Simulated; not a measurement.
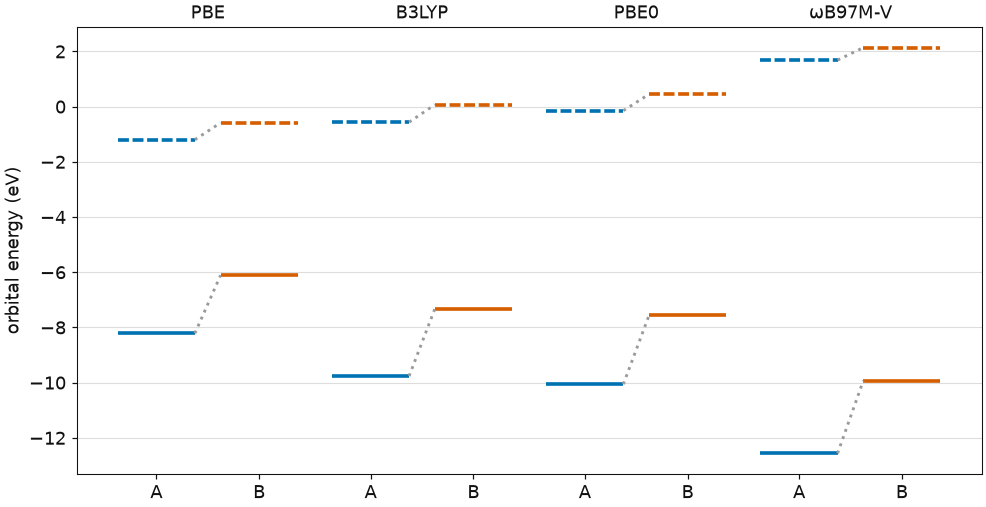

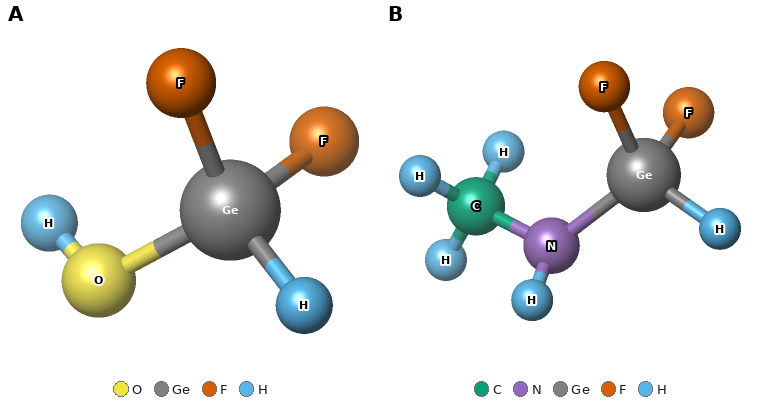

One change: A, GeH₂OF₂ (SMILES [OH][GeH]([F])[F]), becomes B, CH₅F₂GeN (SMILES C[NH][GeH]([F])[F]). OH on Ge is replaced by CH₄N (bound through N). HOMO (solid) and LUMO (dashed) computed in def2-TZVPP at PBE0-D4/def2-TZVP geometries, both minima by their frequencies, gas phase. Empty levels above zero depend strongly on the basis.

### What does the change do to HOMO and LUMO?

PBE: the HOMO rises by 2.10 eV, the LUMO rises by 0.61 eV, and the separation goes from 7.02 to 5.53 eV. B3LYP: the HOMO rises by 2.43 eV, the LUMO rises by 0.63 eV, and the separation goes from 9.20 to 7.40 eV. PBE0: the HOMO rises by 2.50 eV, the LUMO rises by 0.60 eV, and the separation goes from 9.91 to 8.01 eV. ωB97M-V: the HOMO rises by 2.63 eV, the LUMO rises by 0.45 eV, and the separation goes from 14.25 to 12.07 eV.

### Do the functionals agree on the effect?

They agree on the direction for both levels; the HOMO shift lies between 2.10 and 2.63 eV and the LUMO shift between 0.45 and 0.63 eV, while the separations themselves differ by up to 7.2 eV between functionals.

Note: one conformer of each flexible molecule.
